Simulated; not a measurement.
This input was run:

```
crystal:
  lattice:
    - [-1.5643761881, 2.0822282918, 4.5600242997]
    - [1.5643761881, -2.0822282918, 4.5600242997]
    - [1.5643761881, 2.0822282918, -4.5600242997]
  atoms:
    - { symbol: Li, position: [0.6727743015, 0.6727743015, 0.0] }
    - { symbol: Li, position: [0.3272256985, 0.3272256985, 0.0] }
    - { symbol: Zr, position: [0.0, 0.0, 0.0] }
    - { symbol: O, position: [0.5, 0.0, 0.5] }
    - { symbol: O, position: [0.1547397417, 0.6547397417, 0.5] }
    - { symbol: O, position: [0.8452602583, 0.3452602583, 0.5] }
kpoints:
  mp_grid: { grid: [12, 12, 12] }
  band_path:
    path:
      - [0.0, 0.0, 0.0]
      - [0.5, 0.5, -0.5]
      - [0.279423077, 0.720576923, -0.279423077]
      - [-0.279423077, 0.279423077, 0.279423077]
      - [0.3021269579, -0.3021269579, 0.3021269579]
      - [0.6978730421, 0.3021269579, -0.3021269579]
      - [0.0, 0.5, 0.0]
      - [0.25, 0.25, 0.25]
      - [0.5, 0.0, 0.0]
    npoints: 1
hamiltonian:
  xc: r2scan
  dispersion: rvv10
scf:
  occupations: { method: fermi_dirac, width: 0.03 }
  n_extra_bands: 5
output:
  forces: true
  stress: true
  eigenvalues: true
```

Run as:
```bash
dft run input.yaml --threads 2 --pin off --max-ram 2211MiB --backend cpu --events-out ev --progress --plain --runs-dir out
```

What will the density of states look like?

There is a gap; over the k points computed it is 4.21 eV (indirect; the smallest direct gap is 4.36 eV). The upper group of valence states starts about 4.1 eV under the valence-band top, with a gap beneath it; it holds about 18 electrons a cell.

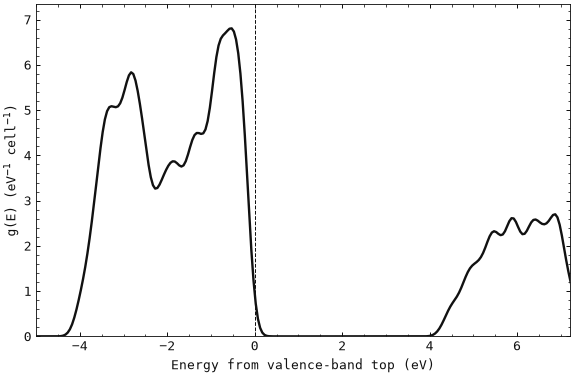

Density of states. Energies are counted from the top of the valence band. The curve is built from the levels of the k mesh with Gaussians 0.3 eV wide, which also blur the band edges.

Timing: the r2SCAN+rVV10 single point behind this (6 atoms in its input) needed 33 s (wall time) on 2 threads of Arm Neoverse V2, with a peak memory of 0.82 GiB. The host was shared, so the time is rough. The program was a development build.
